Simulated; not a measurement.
# Atomic motion in the optical modes of TiC

TiC, hexagonal, space group P6₃/mmc (No. 194). Drawn are two of the zone-centre modes. The arrows give direction and relative size of each atom's displacement. Modes computed with PBE by linear response (a plane-wave cutoff of 420 eV and 12 × 12 × 8 k-points), at the computed lattice constants.

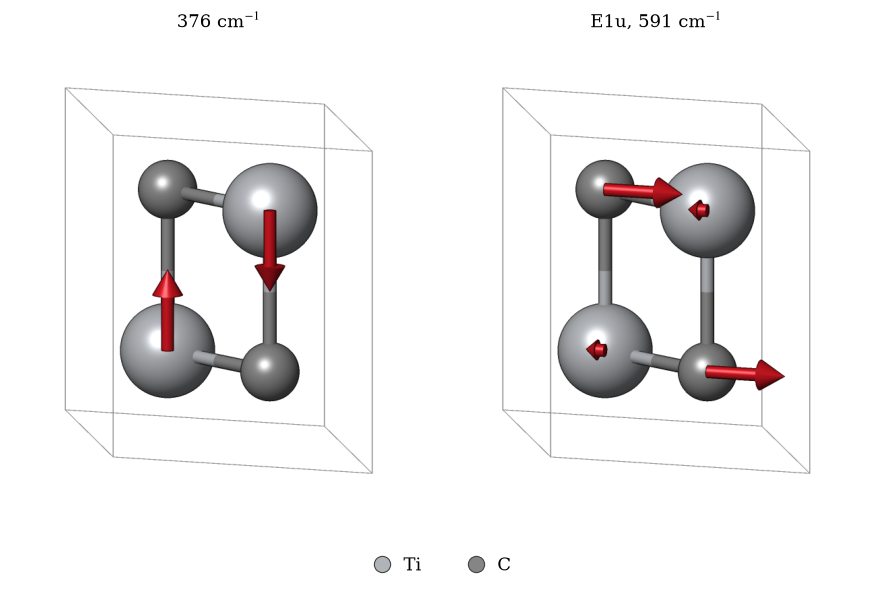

The mode at 376 cm⁻¹: only Ti atoms move. The E1u mode at 591 cm⁻¹ is twofold, so the motion can also point elsewhere; in it C has 80 % of the kinetic energy.

This is a hypothetical crystal: its structure was drawn up for calculations, not measured.

The run (DFPT phonons, PBE, TiC, 4 atoms, k-mesh 12×12×8, cutoff 420 eV) took 47 s on 4 threads of Arm Neoverse V1, shared host.
